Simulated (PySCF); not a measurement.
C₄H₅FOS₂

```tsv
atom	x (Å)	y (Å)	z (Å)
O	-3.2678	0.9170	0.8792
C	-2.4984	0.9198	-0.0501
C	-1.2781	0.1257	-0.1414
C	-0.9171	-0.6780	0.8628
S	0.4835	-1.6999	0.9703
S	1.4709	-1.4540	-0.7997
C	2.5882	-0.0557	-0.4232
F	1.9375	1.1333	-0.4918
H	-2.6774	1.5551	-0.9377
H	-0.6877	0.2206	-1.0405
H	-1.5223	-0.7505	1.7552
H	3.3704	-0.0652	-1.1850
H	2.9938	-0.1675	0.5842
```

Geometry: GFN2-xTB.

Theory: CAM-B3LYP/def2-SVPD, SCF density, gas phase in PySCF 2.14.0.

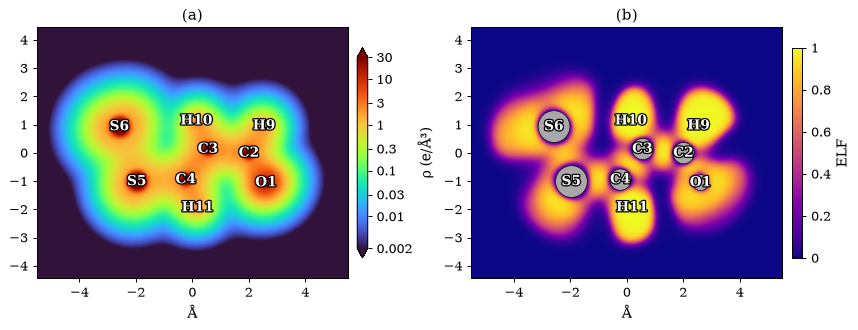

Figure 1. (a) total electron density; (b) ELF on the plane of atoms O1, C2 and H9. Grey discs cover the atomic cores in the ELF map.

Q: Interpret the plot.

A: Atoms in the plane: O, C, S and H. C–O (1.21 Å): ρ at the midpoint is about 3.4 e/Å³; the ELF peaks at about 0.85 between the atoms; a multiple bond. C–C (1.34 Å): ρ is about 2.3 e/Å³ halfway; the ELF peaks at about 0.95 between the atoms (a multiple bond). C–S (1.74 Å): ρ is about 1.4 e/Å³ halfway; the ELF peaks at about 0.95 between the atoms; a covalent bond. S–S (2.04 Å): ρ at the midpoint is about 1 e/Å³; the ELF peaks at about 0.85 between the atoms, as expected for a covalent bond. C–H (1.08 Å): ρ is about 2 e/Å³ halfway; the ELF climbs to about 1 towards the hydrogen, as it does in any bond to H; an ordinary covalent bond to hydrogen. The ELF also peaks beside S5, O1 and S6, away from the bonds: lone-pair regions.

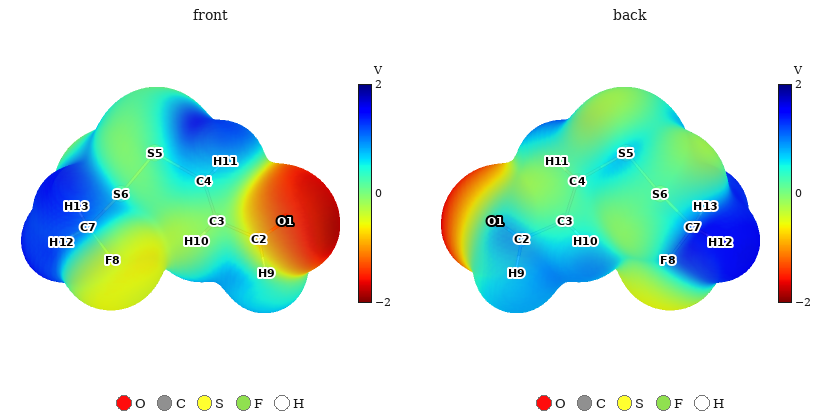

Figure 2. The electrostatic potential painted on the density surface at 0.002 e/bohr³, seen from the front and from behind; the colour scale runs from red (negative) to blue (positive).

Q: Where is the surface potential most negative and most positive?

A: The most negative region (about −1.8 V, or −42 kcal/mol for a unit charge) lies over O1, the most positive (about +1.6 V, or +37 kcal/mol for a unit charge) over S6 and H12. O1 is a likely acceptor of a hydrogen bond.

Q: What dipole moment does the calculation give?

A: Its dipole moment is 4.10 D.

Time and hardware: the TDDFT CAM-B3LYP/def2-SVPD run behind this (13 atoms in its input) took 58 s (wall time) on one thread of Arm Neoverse V1, with a peak memory of 1 GiB. The host was shared with other jobs, which can slow a run.
